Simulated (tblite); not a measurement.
## HfNH4ClO2: property calculation

The run: property calculation of HfNH4ClO2. Method and program: IPEA1-xTB, R-SCC (tblite 0.8.0).

A bond length was changed on purpose from its optimised value.

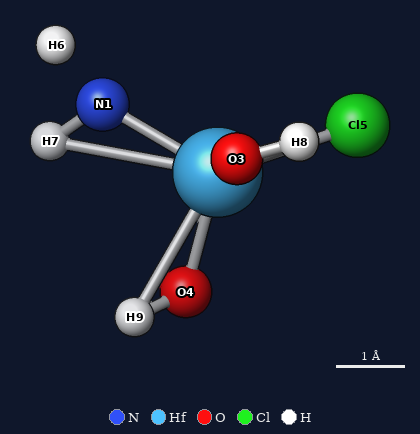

Fig. 1: The structure as given in the input (ball-and-stick view, seen at a tilt; atoms are numbered from 1 in the order of the input). Sticks mark near contacts.

The input (script.py):
```python
# IPEA1-xTB single point with population analysis
import json
import numpy as np
from tblite.interface import Calculator

symbols = ["N", "Hf", "O", "O", "Cl", "H", "H", "H", "H"]
numbers = np.array([7, 72, 8, 8, 17, 1, 1, 1, 1])
positions = np.array([
    [-0.515870, 1.010800, 1.202590],
    [-0.094790, 0.094240, -0.526180],
    [1.693020, -0.425880, -0.371720],
    [-1.220210, -1.394860, -0.481100],
    [0.085190, 1.172470, -2.528590],
    [0.926421, 1.175763, 2.334785],
    [-1.266140, 0.607080, 1.768150],
    [2.175430, -0.184710, -1.172780],
    [-1.142240, -1.981620, 0.277870],
]) / 0.529177210903

calc = Calculator("IPEA1-xTB", numbers, positions, charge=0, uhf=0)
calc.set("verbosity", 0)
calc.add("bond-orders")
calc.add("molecular-multipoles")
res = calc.singlepoint()

thr = 0.3
print(f"Total energy: {res.get('energy'):.8f} Eh")
eps = np.atleast_2d(res.get("orbital-energies")) * 27.211386
occ = np.atleast_2d(res.get("orbital-occupations"))
filled = occ.sum(axis=0) if eps.shape[0] == 1 else occ[0]
homo = np.nonzero(filled > 0.5)[0].max()
print("  MO   occupation   energy/eV")
for i in range(max(0, homo - 4), min(eps.shape[1], homo + 5)):
    print(f"{i + 1:4d} {filled[i]:10.4f} {eps[0, i]:12.4f}")
mu = res.get("dipole") * 2.541746
print(f"dipole: {np.linalg.norm(mu):.4f} D, components " + " ".join(f"{c:.4f}" for c in mu))
q = res.get("charges")
print("atom     charge    atomic energy/Eh")
for i, (s, e) in enumerate(zip(symbols, res.get("energies"))):
    print(f"{s:<2}{i + 1:<3} {q[i]:9.4f} {e:14.6f}")
bo = res.get("bond-orders")
bo = bo[..., 0] if bo.ndim == 3 else bo
print("Bond orders above {}:".format(thr))
for i in range(len(symbols)):
    for k in range(i):
        if bo[i, k] > thr:
            print(f"  {symbols[k]}{k + 1}-{symbols[i]}{i + 1}  {bo[i, k]:.3f}")
print("traceless quadrupole (xx xy yy xz yz zz, e bohr^2):", np.round(res.get("quadrupole"), 4))
out = {k: np.asarray(res.get(k)).tolist() for k in ("energy", "gradient", "charges", "dipole", "orbital-energies", "orbital-occupations", "bond-orders", "energies", "quadrupole")}
out.update(symbols=symbols, positions=(positions * 0.529177210903).tolist())
json.dump(out, open("results.json", "w"))
```

Launch command:
```bash
python script.py
```

The program's output:
```
Total energy: -20.93588124 Eh
  MO   occupation   energy/eV
  12     2.0000     -13.1710
  13     2.0000     -13.1379
  14     2.0000     -12.9541
  15     2.0000     -12.8542
  16     2.0000     -11.7152
  17     0.0000      -9.4148
  18     0.0000      -8.2648
  19     0.0000      -8.0134
  20     0.0000      -7.6254
dipole: 4.6425 D, components -0.7212 -2.1259 4.0636
atom     charge    atomic energy/Eh
N 1     -0.3933      -3.648402
Hf2      0.9342      -1.532682
O 3     -0.4426      -4.639992
O 4     -0.4399      -4.642842
Cl5     -0.3951      -4.443602
H 6      0.1221      -0.413377
H 7      0.1671      -0.540573
H 8      0.2267      -0.534283
H 9      0.2208      -0.540129
Bond orders above 0.3:
  N1-Hf2  1.223
  Hf2-O3  1.211
  Hf2-O4  1.242
  Hf2-Cl5  1.014
  N1-H6  0.839
  N1-H7  0.950
  O3-H8  0.922
  O4-H9  0.926
traceless quadrupole (xx xy yy xz yz zz, e bohr^2): [ 5.7788  3.4094 -0.517  -8.3141  7.2277 -5.2617]
```

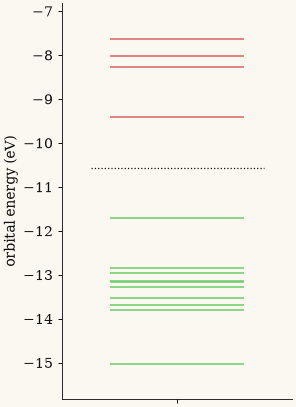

Fig. 2: Orbital energies near the frontier; the dotted line parts filled from empty levels, and levels within 0.02 eV of each other stand side by side. Highest filled −11.72 eV, lowest empty −9.41 eV, 2.31 eV apart.

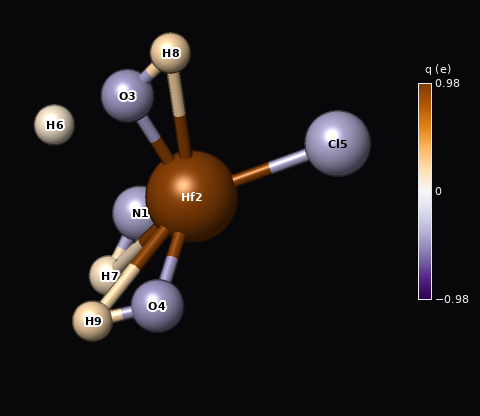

Fig. 3: Mulliken charges, as the colour of each atom (ball-and-stick view, seen at a tilt; atoms are numbered from 1 in the order of the input). By element: N −0.39, Hf +0.93, O −0.44, Cl −0.40 and H +0.12 to +0.23 e.

Summary:

| quantity | value |
| --- | --- |
| outcome | converged |
| total energy | −20.935881 hartree |
| basis functions | 41 |
| largest force | 4.762 eV/Å |
| HOMO | −11.72 eV |
| LUMO | −9.41 eV |
| dipole moment | 4.64 D |
| hardware | 1 thread of Intel Xeon (Sapphire Rapids), 192 GiB of memory available, shared host |
| peak memory | 0.11 GiB |

Time and hardware: the tblite run behind this (9 atoms in its input) took 0.16 s (wall time) on one thread of Intel Xeon Platinum 8488C (Sapphire Rapids). The machine was shared with other jobs.
